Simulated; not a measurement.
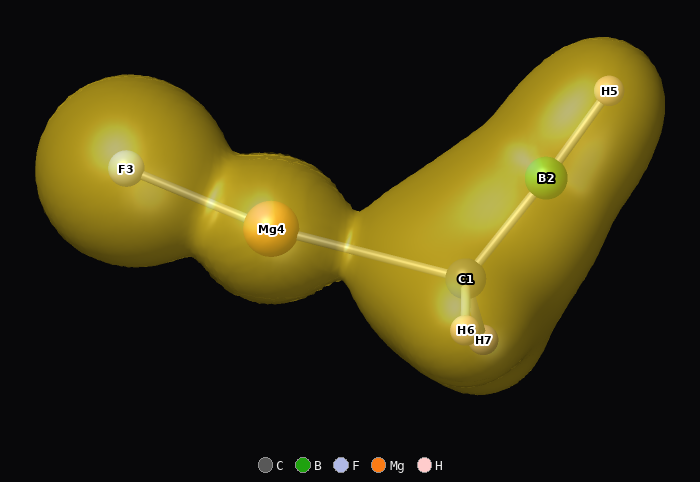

Figure. CH₃BFMg (SMILES [BH+][CH2][Mg][F]) (charge +1). Isosurface of the electron density at 0.2 e/Å³ (yellow), seen across its widest extent.

Geometry: PBE0-D3(BJ)/pcseg-1.

These are results of isolated molecule in a Gaussian basis; Kohn-Sham density functional theory, functional PBE0, not measurements.

```yaml
atoms:
  - { symbol: C, position_ang: [-2.4638, 0.0591, 1.4766] }
  - { symbol: B, position_ang: [-2.4826, 1.0508, 2.4872] }
  - { symbol: F, position_ang: [-0.1094, -2.9371, 2.5110] }
  - { symbol: Mg, position_ang: [-1.1711, -1.6886, 1.9389] }
  - { symbol: H, position_ang: [-2.4613, 1.8457, 3.3619] }
  - { symbol: H, position_ang: [-2.0445, 0.4323, 0.5238] }
  - { symbol: H, position_ang: [-3.4561, -0.4020, 1.3163] }
```

Q: Which contacts does the surface bridge?

A: At this value the surface is in one piece. It bridges the sampled C–B (1.42 Å), Mg–F (1.74 Å), C–Mg (2.22 Å) and C–H (1.11 Å) contacts, where the density stays above the isovalue. On the grid the lowest density along these lines, outside the cores, is 1.7 e/Å³ (C–B, 1.42 Å), 0.59 e/Å³ (Mg–F, 1.74 Å), 0.29 e/Å³ (C–Mg, 2.22 Å) and 1.7 e/Å³ (C–H, 1.11 Å).

Time and hardware: the run behind this (7 atoms in its input) took 17 s (wall time) on one thread of AMD EPYC (Zen 3). Launch command: `dft run input.yaml --threads 1 --pin off --max-ram 2610MiB --events-out events.jsonl --progress --plain --runs-dir runs`. The host was shared, so the time is rough. The program was a development build.
